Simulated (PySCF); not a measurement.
# methacrylamide (C4H7NO): runs on many settings, part 2 of 2

PySCF 2.14.0. Atoms count from 0.

### 5 Excited states and response: OPBE/def2-SVPD

Job settings and geometry (Å):

```
{"job": {"kind": "uv", "xc": "OPBE", "basis": "def2-SVPD", "nstates": 12, "ntriplets": 2, "tda": false, "grid": 1}, "charge": 0, "multiplicity": 1}
C     -0.389145     1.195256    -0.866395
C     -0.366615     0.129072    -0.077612
C     -1.539570    -0.772492     0.134672
C      0.833940    -0.225025     0.745670
N      2.028000    -0.025601     0.136259
O      0.751246    -0.659666     1.874743
H     -1.276273     1.465639    -1.415405
H      0.452148     1.859450    -0.974451
H     -1.339415    -1.750664    -0.303023
H     -2.441570    -0.361210    -0.309600
H     -1.684443    -0.915990     1.203922
H      2.870866    -0.236027     0.644510
H      2.096445     0.297746    -0.811017
```

With the program's defaults for keys left out, this is: TDDFT OPBE/def2-SVPD, vertical, gas phase, core orbitals frozen in the response.

Standard output:

```text
final grid: 48328 points
cycle   1  E = -286.1268675057  dE =  7.146e-01  |g| = 8.887e-01  |ddm| = 5.951e+00
cycle   2  E = -284.1025885893  dE =  2.024e+00  |g| = 2.829e+00  |ddm| = 3.128e+01
cycle   3  E = -286.2340726914  dE = -2.131e+00  |g| = 5.101e-01  |ddm| = 3.109e+01
cycle   4  E = -286.2870465416  dE = -5.297e-02  |g| = 2.607e-01  |ddm| = 1.410e+00
cycle   5  E = -286.2997374342  dE = -1.269e-02  |g| = 1.240e-01  |ddm| = 5.114e-01
cycle   6  E = -286.3035201359  dE = -3.783e-03  |g| = 2.736e-02  |ddm| = 2.476e-01
cycle   7  E = -286.3037022574  dE = -1.821e-04  |g| = 1.238e-02  |ddm| = 7.205e-02
cycle   8  E = -286.3037391335  dE = -3.688e-05  |g| = 2.550e-03  |ddm| = 2.298e-02
cycle   9  E = -286.3037406938  dE = -1.560e-06  |g| = 4.857e-04  |ddm| = 6.167e-03
cycle  10  E = -286.3037407399  dE = -4.619e-08  |g| = 2.436e-04  |ddm| = 1.641e-03
cycle  11  E = -286.3037407545  dE = -1.456e-08  |g| = 5.549e-05  |ddm| = 7.029e-04
cycle  12  E = -286.3037407553  dE = -7.830e-10  |g| = 8.222e-06  |ddm| = 1.401e-04
converged SCF energy = -286.3037407553

Static polarisability (au): isotropic 61.649, principal 44.814 67.165 72.968

Singlet excitations
state   eV       nm        f      main configurations
  1   4.2892    289.1   0.00272   H->L 0.99
  2   5.3522    231.7   0.01449   H-1->L 0.89
  3   5.7946    214.0   0.01768   H->L+1 0.90
  4   6.0488    205.0   0.14102   H-2->L 0.74
  5   6.4562    192.0   0.01743   H->L+2 0.58, H->L+3 0.37
  6   6.5164    190.3   0.02727   H->L+3 0.56, H->L+2 0.33
  7   6.5679    188.8   0.00333   H-1->L+1 0.94
  8   6.6403    186.7   0.01298   H-2->L+1 0.97
  9   6.8481    181.0   0.02589   H->L+4 0.99
 10   7.2135    171.9   0.00402   H-1->L+3 0.63, H-1->L+2 0.35
 11   7.2913    170.0   0.00807   H-2->L+3 0.63, H-2->L+2 0.35
 12   7.4157    167.2   0.00443   H-3->L 0.94

Triplet excitations (Tamm-Dancoff, eV): 3.9065 4.1562
```

Wall time 17 s (1 thread of Arm Neoverse V2, shared host); peak memory 0.5 GiB.

The orbitals next to the gap, with their largest atomic shares:

```csv
orbital,eV,atoms
HOMO−3,-8.95,"C2 24 %, C0 20 %, C1 19 %"
HOMO−2,-6.66,"C0 36 %, C1 31 %, C2 8 %"
HOMO−1,-6.57,"N4 48 %, O5 31 %, C3 10 %"
HOMO,-5.81,"O5 70 %, C3 10 %, C1 7 %"
LUMO,-1.68,"C0 27 %, C1 22 %, C3 15 %"
LUMO+1,-0.06,"H12 19 %, C0 16 %, N4 12 %"
LUMO+2,0.55,"C3 16 %, O5 13 %, C1 12 %"
```

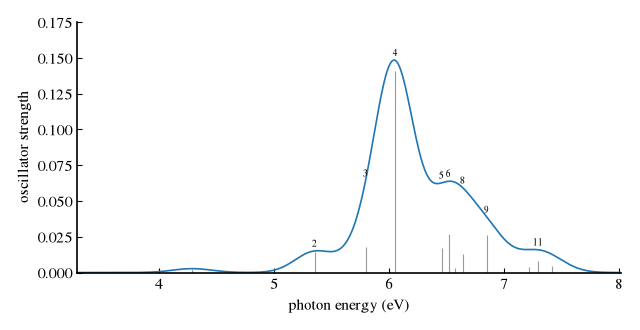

Absorption spectrum from the 12 singlet states computed; above the last one it falls off for lack of states. Lines are broadened to a width of 0.40 eV (Gaussian).

Further results of this job:

```csv
property,computed
dipole moment (D),3.44
polarisability (Å³),9.14
HOMO–LUMO gap (eV),4.13
−ε(HOMO) (eV),5.81
```

### 6 Shielding tensors: BP86/Sadlej pVTZ

Settings changed since step 5:

```diff
@@ -1,2 +1,2 @@
-{"job": {"kind": "uv", "xc": "OPBE", "basis": "def2-SVPD", "nstates": 12, "ntriplets": 2, "tda": false, "grid": 1}, "charge": 0, "multiplicity": 1}
+{"job": {"kind": "nmr", "xc": "BP86", "basis": "Sadlej pVTZ", "pop": true, "scf": {"level_shift": 0.2}}, "charge": 0, "multiplicity": 1}
 C     -0.389145     1.195256    -0.866395
```

Method: GIAO BP86/Sadlej pVTZ NMR shielding, non-relativistic, gas phase.

Standard output:

```text
final grid: 104640 points
cycle   1  E = -286.4909799329  dE =  7.981e-01  |g| = 9.156e-01  |ddm| = 2.668e+01
cycle   2  E = -286.1047619999  dE =  3.862e-01  |g| = 1.740e+00  |ddm| = 6.038e+00
cycle   3  E = -286.6250668172  dE = -5.203e-01  |g| = 4.743e-01  |ddm| = 2.378e+00
cycle   4  E = -286.6714559646  dE = -4.639e-02  |g| = 1.321e-01  |ddm| = 1.434e+00
cycle   5  E = -286.6758646754  dE = -4.409e-03  |g| = 2.175e-02  |ddm| = 2.902e-01
cycle   6  E = -286.6760239048  dE = -1.592e-04  |g| = 1.452e-02  |ddm| = 1.831e-01
cycle   7  E = -286.6760693689  dE = -4.546e-05  |g| = 6.195e-03  |ddm| = 8.479e-02
cycle   8  E = -286.6760777871  dE = -8.418e-06  |g| = 1.623e-03  |ddm| = 3.302e-02
cycle   9  E = -286.6760786526  dE = -8.655e-07  |g| = 5.656e-04  |ddm| = 1.002e-02
cycle  10  E = -286.6760788409  dE = -1.882e-07  |g| = 1.591e-04  |ddm| = 4.155e-03
cycle  11  E = -286.6760788681  dE = -2.721e-08  |g| = 1.059e-04  |ddm| = 1.669e-03
cycle  12  E = -286.6760788763  dE = -8.179e-09  |g| = 4.830e-05  |ddm| = 9.101e-04
cycle  13  E = -286.6760788783  dE = -2.039e-09  |g| = 3.256e-05  |ddm| = 4.072e-04
cycle  14  E = -286.6760788789  dE = -6.385e-10  |g| = 1.118e-05  |ddm| = 1.907e-04
level shift removed, Fock matrix diagonalised once more
converged SCF energy = -286.6760788789

GIAO shielding tensors (ppm)
atom      isotropic    diamagn.    paramagn.     s11        s22        s33       span
  0 C       76.910     212.664    -135.753    -13.198     85.625    158.304    171.502
  1 C       40.879     237.193    -196.313    -57.756     34.728    145.666    203.422
  2 C      175.795     210.313     -34.518    159.765    161.092    206.526     46.761
  3 C       24.770     318.096    -293.326    -55.996     33.368     96.939    152.935
  4 N      161.524     259.508     -97.985     80.905    169.386    234.281    153.376
  5 O      -47.885     398.394    -446.279   -328.204   -150.845    335.395    663.599
  6 H       26.204      33.929      -7.725     23.773     25.630     29.210      5.438
  7 H       26.296      40.827     -14.531     23.262     26.227     29.398      6.136
  8 H       30.184      31.270      -1.087     27.358     28.061     35.131      7.774
  9 H       30.251      24.399       5.852     27.050     29.470     34.232      7.182
 10 H       28.925      23.326       5.599     24.900     28.575     33.301      8.401
 11 H       27.308      32.699      -5.391     23.618     24.373     33.933     10.316
 12 H       26.196      41.864     -15.668     21.460     26.358     30.769      9.309
```

It took 42 s on 1 thread of Arm Neoverse V2, shared host; peak memory 0.72 GiB.

Key values: δ C3 168.8, C1 152.7, C0 116.6, C2 17.8, H12 5.88, H6 5.87 ppm.

### 7 Comparing the runs: NMR shifts

Isotropic shieldings (ppm) of some atoms, chosen among heavy atoms and hydrogens apart, means over like atoms, with basis size and wall time:

```csv
run,C3,C0,C2,H6,H8,N4,O5,functions,time
HCTH407/6-311G** in tetrahydrofuran,25.1,73.5,165.5,26.48,29.95,153.1,-23.0,150,14 s
BP86/Sadlej pVTZ,24.8,76.9,175.8,26.20,29.79,161.5,-47.9,207,42 s
```

### 8 Outcome

The summary covers parts 1 to 2.

```
                                              quantity                                                                                   value
            largest coupling of the table (PBE0/6-31G)                                                                 ¹J(C,H) C0–H6, 167.7 Hz
shieldings of C, H (HCTH407/6-311G**, tetrahydrofuran)  C3 25.1, C1 41.0, C0 73.5, C2 165.5, H12 26.3, H7 26.4, H6 26.5, H11 27.4 ppm and more
                       lowest singlet (OPBE/def2-SVPD)                                                             4.29 eV (289 nm), f = 0.003
              brightest single state of those computed                                                             state 4, 6.05 eV, f = 0.141
                                        lowest triplet                                                                                 3.91 eV
                          range of the shielding of O5                                                                      -47.9 to -23.0 ppm
                         property runs in this session                                         5, of which 0 failed and 1 gave unsound results
```

**Reading.** Single values in the summary come from the first sound run of each kind (PBE0/6-31G; HCTH407/6-311G**; OPBE/def2-SVPD), which need not be the best level. Of the pairs tabulated at PBE0/6-31G, C0–H6 couples most strongly (167.7 Hz; Fermi contact 166.7 Hz). Couplings across rotatable bonds belong to this one conformer; where others are populated, the observed values are averages. At HCTH407/6-311G**: Shielding is most anisotropic at O5 (span 619 ppm, paramagnetic term -424 ppm). The lowest singlet, at 4.29 eV, is HOMO→LUMO 0.99 and is weak; of the 12 states computed, the strongest absorption comes from state 4 at 6.05 eV. The lowest triplet lies 0.38 eV below the lowest singlet (triplets in Tamm-Dancoff, singlets in full TDDFT). At OPBE/def2-SVPD, states above −ε(HOMO) (5.81 eV) lie where TDDFT describes them poorly and they hang on the basis; the brightest is among them. Across the 2 runs the shielding of O5 moves most, between -47.9 (BP86/Sadlej pVTZ) and -23.0 ppm (HCTH407/6-311G** in tetrahydrofuran). Couplings from bases without tight functions are rough.
